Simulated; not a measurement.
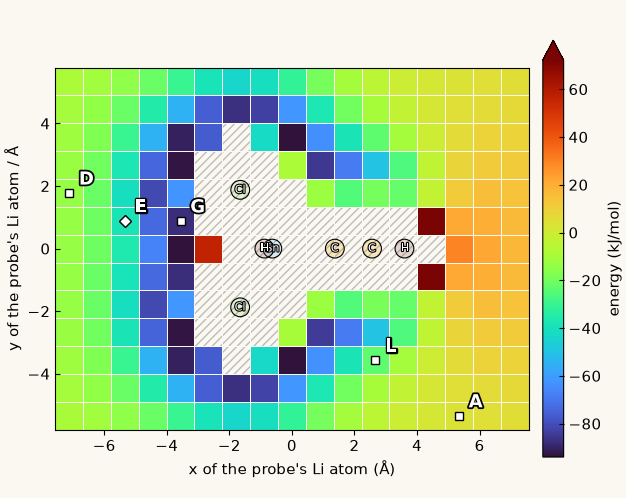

C₂H₂Cl₂Sn (SMILES C#[C][SnH]([Cl])[Cl]) with the probe Li+. The probe is moved over the molecule's main plane. Coordinates scanned: (1) x of the probe's Li atom; (2) y of the probe's Li atom. Nothing is relaxed (molecule and probe rigid). Grid: 17 × 13 points. At 40 points there is no value (left out of the scan, as a rule where atoms come close). Energies are in kJ/mol, from molecule and probe far apart, each relaxed in its own basis (no counterpoise correction). Energies and slopes of some neighbouring points disagree (a jump in structure or state, or too coarse a mesh). The restricted reference is unstable at some or all points, so the energies there are unreliable. Method: RHF-MP2, frozen core/def2-SVP.

Drawn: one coloured cell a grid point, labelled circles for the molecule's atoms, projected on the plane, one colour for all values above the top of the scale, hatched blanks where no value was computed, lettered points.

**Rank the lettered points by energy, lowest first.**

G (−88 kJ/mol), E (−39 kJ/mol), L (−24 kJ/mol), D (−14 kJ/mol), A (3.9 kJ/mol).

The MP2/def2-SVP run behind this (8 atoms in its input) took 43 min of wall time on one thread of Arm Neoverse N1. The command was `dft run input.yaml --threads 1 --pin off --max-ram 2560MiB --backend cpu --events-out ev --progress --plain --runs-dir out`. The host was shared, and the program was a development build.
